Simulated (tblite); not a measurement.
# C$_{4}$H$_{14}$N$_{2}$Si$_{3}$: frequency calculation

- system: C$_{4}$H$_{14}$N$_{2}$Si$_{3}$, SMILES C[SiH2]N([SiH3])[SiH2]CCC#N
- method: GFN2-xTB harmonic vibrations, gas phase (tblite 0.8.0)

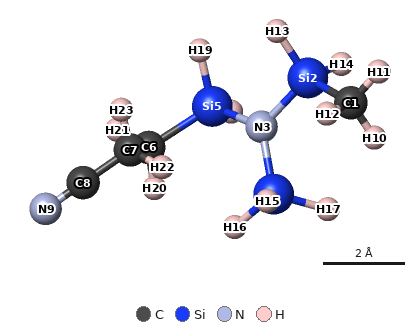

Fig. 1: The input geometry (ball-and-stick view, seen at a tilt; atoms are numbered from 1 in the order of the input). Bond lengths as drawn: C–C 1.44 to 1.53 Å, C–H 1.09 Å, C–N 1.14 Å, C–Si 1.89 to 1.90 Å, H–Si 1.46 to 1.47 Å and N–Si 1.74 to 1.75 Å.

Key numbers:

```tsv
quantity	value
outcome	converged
total energy	−728.2557 eV
zero-point energy	102.7400 kcal/mol
hardware	1 CPU thread, shared host
wall time	3 s
peak memory	0.18 GiB
```

The input:
```
{"job": {"kind": "ir", "xc": "GFN2-xTB", "basis": "xTB"}, "charge": 0, "multiplicity": 1}
C     -3.231988     1.175369     0.629657
Si    -2.170385    -0.343733     1.001571
N     -0.738467    -0.382372    -0.008938
Si    -0.718429     0.518282    -1.509934
Si     0.467552    -1.573209     0.389347
C      2.203960    -0.986651    -0.118144
C      2.509851     0.424163     0.390615
C      3.813374     0.847780    -0.046957
N      4.853856     1.152755    -0.411644
H     -3.589639     1.177664    -0.394837
H     -4.100104     1.188774     1.281105
H     -2.685102     2.098957     0.790924
H     -1.711749    -0.301547     2.393865
H     -2.935460    -1.575486     0.764230
H     -0.679809     1.945925    -1.173801
H      0.475646     0.144620    -2.263527
H     -1.910209     0.205003    -2.300242
H      0.185550    -2.850904    -0.274894
H      0.448471    -1.729088     1.847048
H      2.318654    -1.007359    -1.201677
H      2.944116    -1.680552     0.281814
H      1.765735     1.128114     0.006858
H      2.479825     0.450477     1.483512
```

The first line tells a small driver script what to run in tblite; the rest is the geometry in Å.

Launch command:
```bash
OMP_NUM_THREADS=1 python <driver script> task.json out
```

Output:
```
mode    cm-1     km/mol
  1      11.3      0.67
  2      17.9      0.22
  3      43.5      5.30
  4      89.9      2.06
  5     113.3      0.53
  6     128.3      5.38
  7     152.6      0.66
  8     157.0      2.68
  9     164.5      0.66
 10     191.3      0.26
 11     203.2      2.29
 12     225.8      1.46
 13     287.9      2.49
 14     387.3      3.09
 15     464.0     10.05
 16     479.0      7.17
 17     487.9     65.13
 18     517.4     28.06
 19     575.4     38.95
 20     583.4     40.73
 21     591.2     38.22
 22     634.8     57.16
 23     686.7    183.33
 24     695.7    110.41
 25     743.6    122.35
 26     759.2     48.14
 27     763.5     16.09
 28     778.4     50.29
 29     783.5    327.06
 30     787.4    246.86
 31     797.1    171.35
 32     819.8    311.42
 33     828.0    446.24
 34     846.0     76.11
 35     898.2      8.67
 36     942.8    686.32
 37     980.2    473.22
 38     985.1     15.49
 39    1067.6      2.93
 40    1096.8     14.43
 41    1209.4     32.52
 42    1243.0      3.19
 43    1314.6      0.39
 44    1372.4     19.82
 45    1426.5      2.89
 46    1483.9      0.93
 47    1489.0      5.48
 48    1489.6      0.44
 49    2196.1    143.20
 50    2211.2     90.95
 51    2220.9    599.63
 52    2228.2    210.86
 53    2240.4    541.48
 54    2247.0    386.32
 55    2274.7    284.42
 56    2407.7    249.14
 57    2950.6      9.62
 58    2962.4     14.60
 59    2987.6     55.26
 60    3004.3     23.06
 61    3044.2     29.76
 62    3047.6     41.94
 63    3049.9      7.06
```

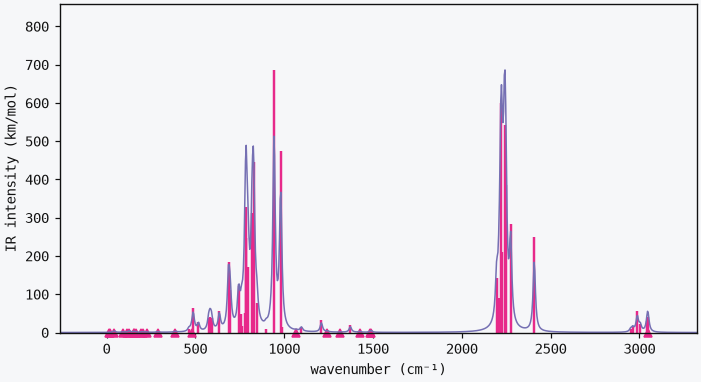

Fig. 2: Harmonic infrared spectrum, unscaled: sticks (degenerate modes added up, dark ones marked on the axis) with a Lorentzian envelope of 16 cm⁻¹ full width, scaled to the tallest stick. 63 modes from 11 to 3050 cm⁻¹, none imaginary. The strongest line is at 943 cm⁻¹ (686 km/mol).

Hardware: one thread of Intel Xeon. The machine was shared with other jobs.
